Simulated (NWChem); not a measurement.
ZnF$_{2}$: single-point calculation (part 1 of 2)

ZnF$_{2}$, computed with SVWN5/6-31G*, RKS (NWChem 7.3.0).

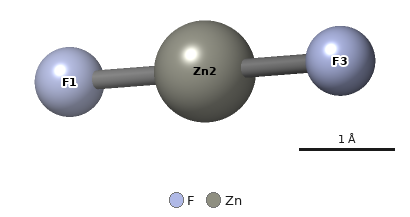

The input geometry (ball-and-stick view, seen at a tilt; atoms are numbered from 1 in the order of the input). Sticks mark near contacts. Bond lengths as drawn: F–Zn 1.73 Å.

## Input file
```
start f2zn
memory total 2200 mb

geometry units angstroms noautosym nocenter noautoz
F     -1.553380     3.842690     4.436220
Zn    -0.837880     2.528800     3.564400
F     -0.122240     1.214540     2.693170
bqO     -0.860520    -0.198530    -0.916400
bqSi     0.371280     0.001370     0.131600
bqF      0.173780    -0.912130     1.425500
bqH     -1.721220     0.160870    -0.697900
bqH      1.588580    -0.447830    -0.568100
bqH      0.448080     1.396270     0.625300
end

basis spherical bse
F library 6-31G*
Zn library 6-31G*
bqO library O 6-31G*
bqSi library Si 6-31G*
bqF library F 6-31G*
bqH library H 6-31G*
end

dft
xc slater vwn_5
grid fine
convergence energy 1e-08
iterations 100
mulliken
noprint "final vectors analysis"
end

task dft
```

Command:
```bash
nwchem f2zn.nw > f2zn.out
```

## What the program printed
```
Northwest Computational Chemistry Package (NWChem) 7.3.0
             --------------------------------------------------------

           Job information
           ---------------

    nwchem branch   = 7.3.0
    use scalapack   = T
    input           = f2zn.nw
    prefix          = f2zn.
    data base       = ./f2zn.db
    status          = startup
    nproc           =        1

           Memory information
           ------------------

    heap     =     72089600 doubles =      550.0 Mbytes
    stack    =     72089597 doubles =      550.0 Mbytes
    global   =    144179200 doubles =     1100.0 Mbytes (distinct from heap & stack)
    total    =    288358397 doubles =     2200.0 Mbytes
    verify   = yes
    hardfail = no

           Directory information
           ---------------------

  0 permanent = .
  0 scratch   = .

                                NWChem Input Module
                                -------------------

 Scaling coordinates for geometry "geometry" by  1.889725989
 (inverse scale =  0.529177249)

                             Geometry "geometry" -> ""
                             -------------------------

 Output coordinates in angstroms (scale by  1.889725989 to convert to a.u.)

  No.       Tag          Charge          X              Y              Z
 ---- ---------------- ---------- -------------- -------------- --------------
    1 F                    9.0000    -1.55338000     3.84269000     4.43622000
    2 Zn                  30.0000    -0.83788000     2.52880000     3.56440000
    3 F                    9.0000    -0.12224000     1.21454000     2.69317000
    4 bqO                  0.0000    -0.86052000    -0.19853000    -0.91640000
    5 bqSi                 0.0000     0.37128000     0.00137000     0.13160000
    6 bqF                  0.0000     0.17378000    -0.91213000     1.42550000
    7 bqH                  0.0000    -1.72122000     0.16087000    -0.69790000
    8 bqH                  0.0000     1.58858000    -0.44783000    -0.56810000
    9 bqH                  0.0000     0.44808000     1.39627000     0.62530000

      Atomic Mass
      -----------

      F                 18.998400
      Zn                63.929100

 Effective nuclear repulsion energy (a.u.)     177.4023490250

            Nuclear Dipole moment (a.u.)
            ----------------------------
        X                 Y               Z
 ---------------- ---------------- ----------------
   -75.9990722882   229.3731830487   323.3255215023

            XYZ format geometry
            -------------------
     9
 geometry
 F                    -1.55338000     3.84269000     4.43622000
 Zn                   -0.83788000     2.52880000     3.56440000
 F                    -0.12224000     1.21454000     2.69317000
 bqO                  -0.86052000    -0.19853000    -0.91640000
 bqSi                  0.37128000     0.00137000     0.13160000
 bqF                   0.17378000    -0.91213000     1.42550000
 bqH                  -1.72122000     0.16087000    -0.69790000
 bqH                   1.58858000    -0.44783000    -0.56810000
 bqH                   0.44808000     1.39627000     0.62530000

 ==============================================================================
                                internuclear distances
 ------------------------------------------------------------------------------
       center one      |      center two      | atomic units |  angstroms
 ------------------------------------------------------------------------------
    2 Zn               |   1 F                |     3.27218  |     1.73156
    3 F                |   2 Zn               |     3.27226  |     1.73161
    5 bqSi             |   4 bqO              |     3.07950  |     1.62960
    6 bqF              |   3 F                |     4.71196  |     2.49346
    6 bqF              |   4 bqO              |     5.02237  |     2.65772
    6 bqF              |   5 bqSi             |     3.01627  |     1.59614
    7 bqH              |   4 bqO              |     1.81031  |     0.95797
    7 bqH              |   5 bqSi             |     4.26428  |     2.25656
    7 bqH              |   6 bqF              |     5.74774  |     3.04158
    8 bqH              |   4 bqO              |     4.69837  |     2.48627
    8 bqH              |   5 bqSi             |     2.78578  |     1.47417
    8 bqH              |   6 bqF              |     4.70222  |     2.48831
    8 bqH              |   7 bqH              |     6.36424  |     3.36781
    9 bqH              |   2 Zn               |     6.42913  |     3.40215
    9 bqH              |   3 F                |     4.06813  |     2.15276
    9 bqH              |   4 bqO              |     4.86679  |     2.57540
    9 bqH              |   5 bqSi             |     2.79997  |     1.48168
    9 bqH              |   6 bqF              |     4.64591  |     2.45851
    9 bqH              |   7 bqH              |     5.33925  |     2.82541
    9 bqH              |   8 bqH              |     4.67708  |     2.47500
 ------------------------------------------------------------------------------
                         number of included internuclear distances:         20
 ==============================================================================

 ==============================================================================
                                 internuclear angles
 ------------------------------------------------------------------------------
        center 1       |       center 2       |       center 3       |  degrees
 ------------------------------------------------------------------------------
    1 F                |   2 Zn               |   3 F                |   179.98
    1 F                |   2 Zn               |   9 bqH              |   147.54
    2 Zn               |   3 F                |   9 bqH              |   121.92
    2 Zn               |   3 F                |   6 bqF              |   162.21
    2 Zn               |   3 F                |   9 bqH              |   121.92
    3 F                |   9 bqH              |   6 bqF              |    65.07
    4 bqO              |   5 bqSi             |   6 bqF              |   110.95
    5 bqSi             |   4 bqO              |   7 bqH              |   119.11
    4 bqO              |   5 bqSi             |   8 bqH              |   106.35
    4 bqO              |   5 bqSi             |   9 bqH              |   111.65
    6 bqF              |   4 bqO              |   7 bqH              |   104.44
    4 bqO              |   8 bqH              |   6 bqF              |    64.59
    4 bqO              |   9 bqH              |   6 bqF              |    63.69
    7 bqH              |   4 bqO              |   8 bqH              |   152.96
    7 bqH              |   4 bqO              |   9 bqH              |    95.03
    4 bqO              |   8 bqH              |   9 bqH              |    62.54
    4 bqO              |   5 bqSi             |   6 bqF              |   110.95
    5 bqSi             |   4 bqO              |   7 bqH              |   119.11
    4 bqO              |   5 bqSi             |   8 bqH              |   106.35
    4 bqO              |   5 bqSi             |   9 bqH              |   111.65
    6 bqF              |   5 bqSi             |   7 bqH              |   102.93
    6 bqF              |   5 bqSi             |   8 bqH              |   108.21
    6 bqF              |   5 bqSi             |   9 bqH              |   105.97
    7 bqH              |   5 bqSi             |   8 bqH              |   127.79
    7 bqH              |   5 bqSi             |   9 bqH              |    95.97
    8 bqH              |   5 bqSi             |   9 bqH              |   113.72
    3 F                |   6 bqF              |   4 bqO              |    99.95
    3 F                |   6 bqF              |   5 bqSi             |    86.48
    3 F                |   6 bqF              |   7 bqH              |    88.86
    3 F                |   6 bqF              |   8 bqH              |   108.40
    6 bqF              |   9 bqH              |   3 F                |    65.07
    6 bqF              |   5 bqSi             |   4 bqO              |   110.95
    6 bqF              |   4 bqO              |   7 bqH              |   104.44
    6 bqF              |   8 bqH              |   4 bqO              |    64.59
    6 bqF              |   9 bqH              |   4 bqO              |    63.69
    6 bqF              |   5 bqSi             |   7 bqH              |   102.93
    6 bqF              |   5 bqSi             |   8 bqH              |   108.21
    6 bqF              |   5 bqSi             |   9 bqH              |   105.97
    7 bqH              |   6 bqF              |   8 bqH              |    74.28
    6 bqF              |   9 bqH              |   7 bqH              |    69.89
    6 bqF              |   9 bqH              |   8 bqH              |    60.58
    7 bqH              |   4 bqO              |   5 bqSi             |   119.11
    7 bqH              |   4 bqO              |   6 bqF              |   104.44
    7 bqH              |   4 bqO              |   8 bqH              |   152.96
    7 bqH              |   4 bqO              |   9 bqH              |    95.03
    7 bqH              |   5 bqSi             |   6 bqF              |   102.93
    7 bqH              |   5 bqSi             |   8 bqH              |   127.79
    7 bqH              |   5 bqSi             |   9 bqH              |    95.97
    7 bqH              |   6 bqF              |   8 bqH              |    74.28
    7 bqH              |   9 bqH              |   6 bqF              |    69.89
    7 bqH              |   9 bqH              |   8 bqH              |    78.59
    8 bqH              |   5 bqSi             |   4 bqO              |   106.35
    4 bqO              |   8 bqH              |   6 bqF              |    64.59
    8 bqH              |   4 bqO              |   7 bqH              |   152.96
    4 bqO              |   8 bqH              |   9 bqH              |    62.54
    8 bqH              |   5 bqSi             |   6 bqF              |   108.21
    8 bqH              |   5 bqSi             |   7 bqH              |   127.79
    8 bqH              |   5 bqSi             |   9 bqH              |   113.72
    8 bqH              |   6 bqF              |   7 bqH              |    74.28
    8 bqH              |   9 bqH              |   6 bqF              |    60.58
    8 bqH              |   9 bqH              |   7 bqH              |    78.59
    9 bqH              |   3 F                |   2 Zn               |   121.92
    2 Zn               |   9 bqH              |   4 bqO              |   122.09
    2 Zn               |   9 bqH              |   5 bqSi             |   125.57
    2 Zn               |   9 bqH              |   6 bqF              |    89.38
    2 Zn               |   9 bqH              |   7 bqH              |   105.07
    2 Zn               |   9 bqH              |   8 bqH              |   147.01
    3 F                |   9 bqH              |   4 bqO              |   112.84
    3 F                |   9 bqH              |   5 bqSi             |   103.11
    3 F                |   9 bqH              |   6 bqF              |    65.07
    3 F                |   9 bqH              |   7 bqH              |   102.10
    3 F                |   9 bqH              |   8 bqH              |   121.49
    9 bqH              |   5 bqSi             |   4 bqO              |   111.65
    4 bqO              |   9 bqH              |   6 bqF              |    63.69
```

Cost: the NWChem run behind this (3 atoms in its input) took 33 s (wall time) on one thread of Intel Xeon Platinum 8259CL (Skylake/Cascade Lake). The host was shared with other jobs, which can slow a run.
